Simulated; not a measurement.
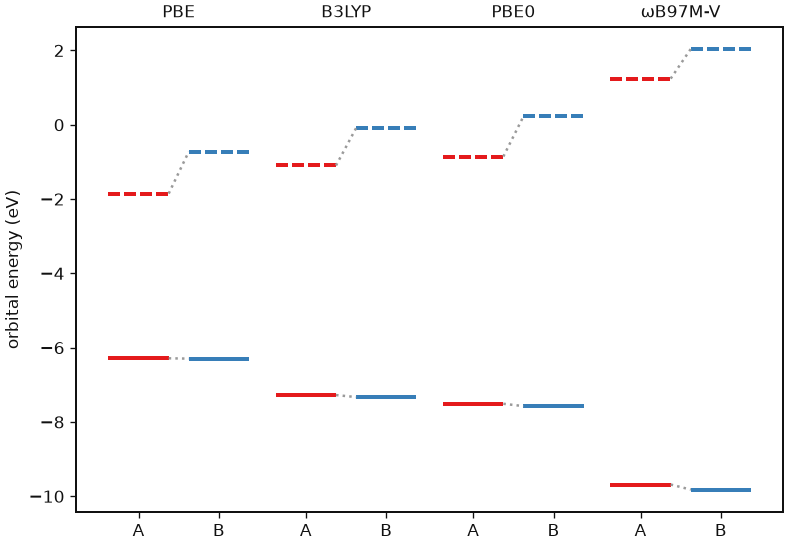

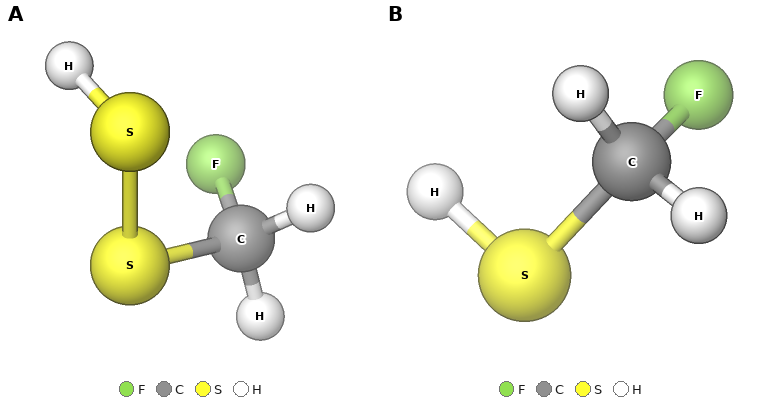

One change: A, CH₃FS₂ (SMILES FCSS), becomes B, CH₃FS (SMILES FCS). SH on S is replaced by H. HOMO (solid) and LUMO (dashed) computed in def2-TZVPP at PBE0-D4/def2-TZVP geometries, both minima by their frequencies, gas phase. Empty levels above zero depend strongly on the basis.

What does the change do to HOMO and LUMO?

PBE: the HOMO hardly moves, the LUMO rises by 1.13 eV, and the separation goes from 4.43 to 5.57 eV. B3LYP: the HOMO falls by 0.05 eV, the LUMO rises by 1.01 eV, and the separation goes from 6.18 to 7.24 eV. PBE0: the HOMO falls by 0.06 eV, the LUMO rises by 1.08 eV, and the separation goes from 6.65 to 7.80 eV. ωB97M-V: the HOMO falls by 0.14 eV, the LUMO rises by 0.80 eV, and the separation goes from 10.92 to 11.86 eV.

Do the functionals agree on the effect?

They agree on the direction for both levels; the HOMO shift lies between −0.14 and −0.01 eV and the LUMO shift between 0.80 and 1.13 eV, while the separations themselves differ by up to 6.5 eV between functionals.

Note: one conformer of each flexible molecule.
